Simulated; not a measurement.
Zn4O

The calculation's input:

```
crystal:
  lattice:
    - [3.0397018791, 0.0, 0.0]
    - [-1.5198509396, 2.6324590472, 0.0]
    - [0.0, 0.0, 9.0370511697]
  atoms:
    - { symbol: Zn, position: [0.6666666667, 0.3333333333, 0.0187892873] }
    - { symbol: Zn, position: [0.0, 0.0, 0.6999552407] }
    - { symbol: Zn, position: [0.3333333333, 0.6666666667, 0.4633961236] }
    - { symbol: Zn, position: [0.0, 0.0, 0.2363102404] }
    - { symbol: O, position: [0.6666666667, 0.3333333333, 0.8060677681] }
basis:
  ecutwfc: 500
kpoints:
  mp_grid: { grid: [12, 12, 4] }
  band_path:
    path:
      - [[0.0, 0.0, 0.0], [0.5, 0.0, 0.0], [0.33333333, 0.33333333, 0.0], [0.0, 0.0, 0.0], [0.0, 0.0, 0.5], [0.5, 0.0, 0.5], [0.33333333, 0.33333333, 0.5], [0.0, 0.0, 0.5]]
      - [[0.5, 0.0, 0.5], [0.5, 0.0, 0.0]]
      - [[0.33333333, 0.33333333, 0.5], [0.33333333, 0.33333333, 0.0]]
    npoints: 14
hamiltonian:
  xc: r2scan
scf:
  occupations: { method: gaussian, width: 0.1 }
  n_extra_bands: 12
output:
  forces: true
  stress: true
  eigenvalues: true
  populations: true
  dos: { projected: true, de: 0.02, nscf_kmesh: { grid: [15, 15, 5] } }
  bader: true
  write_density: true
  write_potential: true
  elf: true
  volumetric_format: npy
```

Run with:

```sh
dft run input.yaml --threads 1 --pin off --max-ram 2560MiB --backend cpu --events-out ev --progress --plain --runs-dir out
```

Below, planes, directions and counts refer to the conventional cell (a = 3.04 Å, b = 3.04 Å, c = 9.04 Å, α = 90.00°, β = 90.00°, γ = 120.00°).

Space group P3m1; a generated structure, not necessarily the stable one; computed pressure about −4 GPa in this cell.

All numbers below come from DFT r2SCAN, scalar-relativistic, plane waves, PAW.

In a PAW calculation such maps are meaningful between the atoms, not at the nuclei.

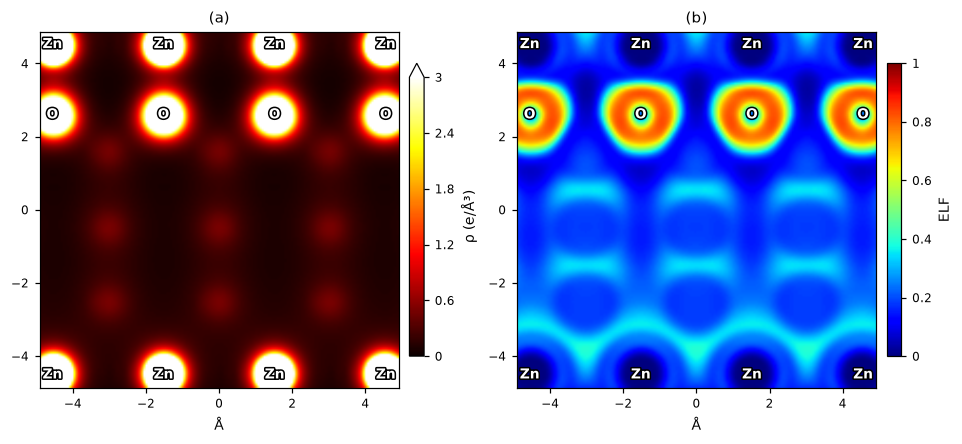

Figure 1. (a) valence charge density (pseudo); (b) electron localisation function on the (010) plane of the conventional cell.

Q: What does the map show?

A: Atoms in the plane: Zn and O. Atoms just off the plane (Zn, 0.9 Å away) can leave unmarked features too. Zn–O (1.92 Å): the density is about 0.7 e/Å³ at the midpoint; the ELF peaks at about 0.85 in the valence shell of O, 0.6 Å from its nucleus, and is about 0.30 at the midpoint (no shared electron pair shows on this line). Between the atoms the lowest density in this plane is 0.05 e/Å³.

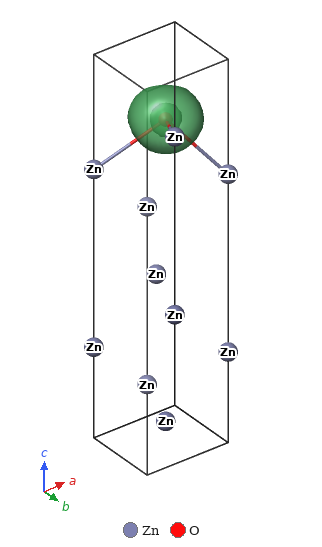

Figure 2. Isosurface of the ELF at 0.7 (green), seen at an oblique angle. Core shells and regions of very low density are left out. Sticks mark near contacts.

Q: Identify the bonds, lone pairs and shells in this picture.

A: The surface consists of one region wrapped around O (its valence shell), counted in one cell of 5 atoms. Regions shared between cells count once.


 Zn–O (2.00 Å): the ELF peaks at about 0.85 in the valence shell of O, 0.6 Å from its nucleus, and is about 0.25 at the midpoint (no localised pair shows between them).

Q: What Bader charges does the calculation give?

A: Electrons move from Zn towards O. Bader charges: Zn −0.02 to +0.88 and O −1.25 e.

Q: Metal or insulator at this level of theory?

A: It is metallic or semimetallic at this level of theory: no gap opens.

Timing: the r2SCAN single point behind this (5 atoms in its input) needed 2.2 min (wall time) on one thread of Intel Xeon 6975P-C (Granite Rapids), with a peak memory of 0.7 GiB. The host was shared, and the program was a development build.
